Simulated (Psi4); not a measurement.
# GaHF: property calculation

GaHF, multiplicity 2, computed with wB97X-D/cc-pVDZ, UKS (Psi4 1.11).

The geometry comes from this level: PBE0-D4/def2-TZVP.

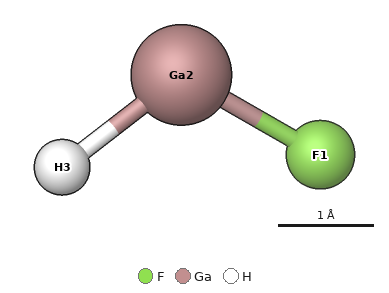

Fig. 1: The input geometry (ball-and-stick view, seen at a tilt; atoms are numbered from 1 in the order of the input). Sticks mark near contacts. Bond lengths as drawn: F–Ga 1.77 Å and Ga–H 1.61 Å.

## Input (input.dat)
```
memory 1.6 GB

molecule {
  0 2
  F     -1.252000     0.451400    -0.644800
  Ga     0.292400     0.469800     0.214100
  H      0.948600    -0.985900     0.417400
  units angstrom
  symmetry c1
}

set basis cc-pVDZ
set reference uks
set puream true
set scf_type pk
set dft_radial_points 99
set dft_spherical_points 590
set maxiter 100

E, wfn = energy("wb97x-d", return_wfn=True)
oeprop(wfn, "DIPOLE", "QUADRUPOLE", "MULLIKEN_CHARGES", "LOWDIN_CHARGES")
```

Hardware: 1 thread of Intel Xeon @ 2.90GHz (Ice Lake), 64 GiB of memory available, shared host.

Launch command:
```bash
psi4 -n 1 input.dat output.dat
```

## Output
```
Psi4 1.11 release

   => Loading Basis Set <=

    Name: CC-PVDZ
    Role: ORBITAL
    Keyword: BASIS

   => WB97X-D: Empirical Dispersion <=

    Chai and Head-Gordon Dispersion Correction

        s6 =       1.000000

         ---------------------------------------------------------
                                   SCF
                              UKS Reference
                        1 Threads,   1525 MiB Core
         ---------------------------------------------------------

  ==> Geometry <==

    Molecular point group: c1
    Full point group: Cs

    Geometry (in Angstrom), charge = 0, multiplicity = 2:

       Center              X                  Y                   Z               Mass
    ------------   -----------------  -----------------  -----------------  -----------------
         F           -1.397269032292     0.002037013900     0.000000000000    18.998403162730
         GA           0.369897460223     0.020522622748    -0.000000000000    68.925573500000
         H            1.042329557849    -1.441950246772    -0.000000000000     1.007825032230

  Running in c1 symmetry.

  Rotational constants: A =      8.02522  B =      0.35384  C =      0.33890 [cm^-1]
  Rotational constants: A = 240590.17106  B =  10607.98213  C =  10160.01194 [MHz]
  Nuclear repulsion =   95.413137232115915

  Charge       = 0
  Multiplicity = 2
  Electrons    = 41
  Nalpha       = 21
  Nbeta        = 20

  ==> Algorithm <==

  SCF Algorithm Type is PK.
  DIIS enabled.
  MOM disabled.
  Fractional occupation disabled.
  Guess Type is SAD.
  Energy threshold   = 1.00e-06
  Density threshold  = 1.00e-06
  Integral threshold = 1.00e-12

  ==> Primary Basis <==

  Basis Set: CC-PVDZ
    Blend: CC-PVDZ
    Number of shells: 20
    Number of basis functions: 46
    Number of Cartesian functions: 49
    Spherical Harmonics?: true
    Max angular momentum: 2

  ==> DFT Potential <==

   => LibXC <=

    Version 7.1.2

   => Composite Functional: WB97X-D <=

    wB97X-D Hyb-GGA Exchange-Correlation Functional

    Deriv               =              1
    GGA                 =           TRUE
    Meta                =          FALSE

    Exchange Hybrid     =           TRUE
    MP2 Hybrid          =          FALSE

   => Exchange-Correlation Functionals <=

    1.0000   wB97X-D range-separated functional

   => Exact (HF) Exchange <=

    0.7780            HF,LR [omega = 0.2000]
    0.2220               HF

   => LibXC Density Thresholds  <==

    XC_HYB_GGA_XC_WB97X_D:  1.00E-14

   => Molecular Quadrature <=

    Radial Scheme          =       TREUTLER
    Pruning Scheme         =           NONE
    Nuclear Scheme         =       TREUTLER

    Blocking Scheme        =         OCTREE
    BS radius alpha        =              1
    Pruning alpha          =              1
    Radial Points          =             99
    Spherical Points       =            590
    Total Points           =         167817
    Total Blocks           =           1291
    Max Points             =            256
    Max Functions          =             46
    Weights Tolerance      =       1.00E-15

  ==> Integral Setup <==

  Using in-core PK algorithm.
   Calculation information:
      Number of atoms:                   3
      Number of AO shells:              20
      Number of primitives:            117
      Number of atomic orbitals:        49
      Number of basis functions:        46

      Integral cutoff                 1.00e-12
      Number of threads:                 1

  Performing in-core PK
  Using 1754463 doubles for integral storage.
  We computed 22145 shell quartets total.
  Whereas there are 22155 unique shell quartets.

  Computing range-separated integrals for PK
  We computed 22145 wK shell quartets total.
  Whereas there are 22155 wK unique shell quartets.

  ==> DiskJK: Disk-Based J/K Matrices <==

    J tasked:                  Yes
    K tasked:                  Yes
    wK tasked:                 Yes
    Omega:               2.000E-01
    Memory [MiB]:              939
    Schwarz Cutoff:          1E-12

  Cached 100.0% of DFT collocation blocks in 0.200 [GiB].

  Minimum eigenvalue in the overlap matrix is 3.7756520762E-02.
  Reciprocal condition number of the overlap matrix is 1.2326803152E-02.
    Using symmetric orthogonalization.

  ==> Pre-Iterations <==

  SCF Guess: Superposition of Atomic Densities via on-the-fly atomic UHF (no occupation information).

   -------------------------
    Irrep   Nso     Nmo
   -------------------------
     A         46      46
   -------------------------
    Total      46      46
   -------------------------

  ==> Iterations <==

                        Total Energy        Delta E     RMS |[F,P]|

   @UKS iter SAD: -2020.96942387845797   -2.02097e+03   0.00000e+00
   @UKS iter   1: -2024.78322189936239   -3.81380e+00   1.96864e-02 DIIS/ADIIS
   @UKS iter   2: -2025.16618796693433   -3.82966e-01   1.25565e-02 DIIS/ADIIS
   @UKS iter   3: -2025.28175977562478   -1.15572e-01   3.34045e-03 DIIS/ADIIS
   @UKS iter   4: -2025.28846940163089   -6.70963e-03   1.40651e-03 DIIS/ADIIS
   @UKS iter   5: -2025.28999544441490   -1.52604e-03   1.31467e-04 DIIS/ADIIS
   @UKS iter   6: -2025.29004254681718   -4.71024e-05   3.24849e-05 DIIS
   @UKS iter   7: -2025.29004877300486   -6.22619e-06   1.43445e-05 DIIS
   @UKS iter   8: -2025.29004972819439   -9.55190e-07   2.76883e-06 DIIS
   @UKS iter   9: -2025.29004977754812   -4.93537e-08   9.07343e-07 DIIS
  Energy and wave function converged.

  ==> Post-Iterations <==

   Electrons on quadrature grid:
      Nalpha   =   20.9999999653 ; deviation = -3.471e-08
      Nbeta    =   19.9999999523 ; deviation = -4.770e-08
      Ntotal   =   40.9999999176 ; deviation = -8.242e-08

   @Spin Contamination Metric:   4.405959275E-03
   @S^2 Expected:                7.500000000E-01
   @S^2 Observed:                7.544059593E-01
   @S   Expected:                5.000000000E-01
   @S   Observed:                5.000000000E-01

    Orbital Energies [Eh]
    ---------------------

    Alpha Occupied:

       1A   -372.875590     2A    -46.147255     3A    -40.879270
       4A    -40.877502     5A    -40.876183     6A    -24.772443
       7A     -5.657035     8A     -3.936007     9A     -3.929933
      10A     -3.927389    11A     -1.225058    12A     -0.970363
      13A     -0.968842    14A     -0.967070    15A     -0.964316
      16A     -0.959490    17A     -0.556980    18A     -0.475811
      19A     -0.461621    20A     -0.448089    21A     -0.295788

    Alpha Virtual:

      22A      0.001926    23A      0.090082    24A      0.145507
      25A      0.240211    26A      0.287540    27A      0.297592
      28A      0.364395    29A      0.376575    30A      0.408684
      31A      0.444875    32A      0.502636    33A      0.551506
      34A      0.802142    35A      1.325088    36A      1.378203
      37A      1.412352    38A      1.467215    39A      1.564127
      40A      1.837458    41A      2.296443    42A      3.702241
      43A      3.704523    44A      3.715054    45A      3.722875
      46A      3.786365

    Beta Occupied:

       1A   -372.874593     2A    -46.146208     3A    -40.878680
       4A    -40.875979     5A    -40.875302     6A    -24.769675
       7A     -5.654706     8A     -3.934166     9A     -3.926947
      10A     -3.926224    11A     -1.217981    12A     -0.967236
      13A     -0.966485    14A     -0.965015    15A     -0.961130
      16A     -0.956945    17A     -0.538996    18A     -0.458838
      19A     -0.456984    20A     -0.428312

    Beta Virtual:

      21A     -0.065801    22A      0.008219    23A      0.093297
      24A      0.158550    25A      0.239717    26A      0.299112
      27A      0.302108    28A      0.370243    29A      0.385217
      30A      0.420533    31A      0.446641    32A      0.511400
      33A      0.559861    34A      0.825937    35A      1.336289
      36A      1.380010    37A      1.418816    38A      1.498034
      39A      1.587740    40A      1.861828    41A      2.300787
      42A      3.706490    43A      3.708260    44A      3.719861
      45A      3.730806    46A      3.792997

    Final Occupation by Irrep:
              A
    DOCC [    20 ]
    SOCC [     1 ]
    NA   [    21 ]
    NB   [    20 ]

  @UKS Final Energy: -2025.29004977754812

   => Energetics <=

    Nuclear Repulsion Energy =             95.4131372321159148
    One-Electron Energy =               -3013.6476988824788350
    Two-Electron Energy =                 956.7050940241712169
    DFT Exchange-Correlation Energy =     -63.7603882298460576
    Empirical Dispersion Energy =          -0.0001939215104577
    VV10 Nonlocal Energy =                  0.0000000000000000
    Total Energy =                      -2025.2900497775483473

  UHF NO Occupations:
  HONO-2 :   19  A 1.9997466
  HONO-1 :   20  A 1.9980900
  HONO-0 :   21  A 1.0000000
  LUNO+0 :   22  A 0.0019100
  LUNO+1 :   23  A 0.0002534
  LUNO+2 :   24  A 0.0000253
  LUNO+3 :   25  A 0.0000082

Computation Completed

Properties will be evaluated at   0.000000,   0.000000,   0.000000 [a0]

Properties computed using the SCF density matrix

 Multipole Moments:

 ------------------------------------------------------------------------------------
     Multipole            Electronic (a.u.)      Nuclear  (a.u.)        Total (a.u.)
 ------------------------------------------------------------------------------------

 L = 1.  Multiply by 2.5417464519 to convert [e a0] to [Debye]
 Dipole X            :          0.9558760           -0.1252330            0.8306430
 Dipole Y            :          1.5465379           -1.4880002            0.0585377
 Dipole Z            :          0.0000000            0.0000000            0.0000000
 Magnitude           :                                                    0.8327031

 ------------------------------------------------------------------------------------

	total time  =         12 seconds =       0.20 minutes

Properties will be evaluated at   0.000000,   0.000000,   0.000000 [a0]
OEProp: No title given, name of density matrix used for the following properties is 'SCF alpha density'

 Multipole Moments:

 ------------------------------------------------------------------------------------
     Multipole            Electronic (a.u.)      Nuclear  (a.u.)        Total (a.u.)
 ------------------------------------------------------------------------------------

 L = 1.  Multiply by 2.5417464519 to convert [e a0] to [Debye]
 Dipole X            :          0.9558760           -0.1252330            0.8306430
 Dipole Y            :          1.5465379           -1.4880002            0.0585377
 Dipole Z            :          0.0000000            0.0000000            0.0000000
 Magnitude           :                                                    0.8327031

 L = 2.  Multiply by 1.3450342976 to convert [e a0^2] to [Debye ang]
 Quadrupole XX       :       -100.4613417           81.7746910          -18.6866508
 Quadrupole XY       :          4.8224469           -4.6183668            0.2040800
 Quadrupole XZ       :          0.0000000           -0.0000000            0.0000000
 Quadrupole YY       :        -23.9895680            7.4717903          -16.5177777
 Quadrupole YZ       :         -0.0000000            0.0000000           -0.0000000
 Quadrupole ZZ       :        -14.2000837            0.0000000          -14.2000837
 Traceless XX        :        -54.2443439           52.0258639           -2.2184800
 Traceless YY        :         22.2274298          -22.2770368           -0.0496070
 Traceless ZZ        :         32.0169141          -29.7488271            2.2680870

 ------------------------------------------------------------------------------------
  Mulliken Charges: (a.u.)
   Center  Symbol    Alpha    Beta     Spin     Total
       1     F     4.73015  4.65930  0.07084 -0.38945
       2    GA    15.59970 14.94311  0.65659  0.45718
       3     H     0.67015  0.39759  0.27257 -0.06774

   Total alpha = 21.00000, Total beta = 20.00000, Total charge =  0.00000

  Lowdin Charges: (a.u.)
   Center  Symbol    Alpha    Beta     Spin     Total
       1     F     4.63069  4.55730  0.07339 -0.18799
       2    GA    15.74863 15.00467  0.74396  0.24670
       3     H     0.62068  0.43803  0.18265 -0.05871

  Total alpha = 21.00000, Total beta = 20.00000, Total charge =  0.00000

    Psi4 run time: 0:00:12.29
```

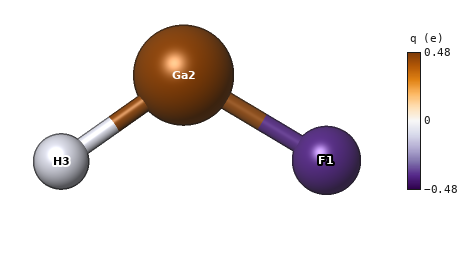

Fig. 2: Mulliken charges, as the colour of each atom (ball-and-stick view, seen on its broad side; atoms are numbered from 1 in the order of the input). By element: F −0.39, Ga +0.46 and H −0.07 e.

## Summary

- outcome: converged
- total energy: −2025.290050 hartree
- dispersion energy: −0.000194 hartree
- basis functions: 46
- ⟨S²⟩: 0.754
- dipole moment: 2.12 D
- wall time: 14 s
- peak memory: 0.62 GiB
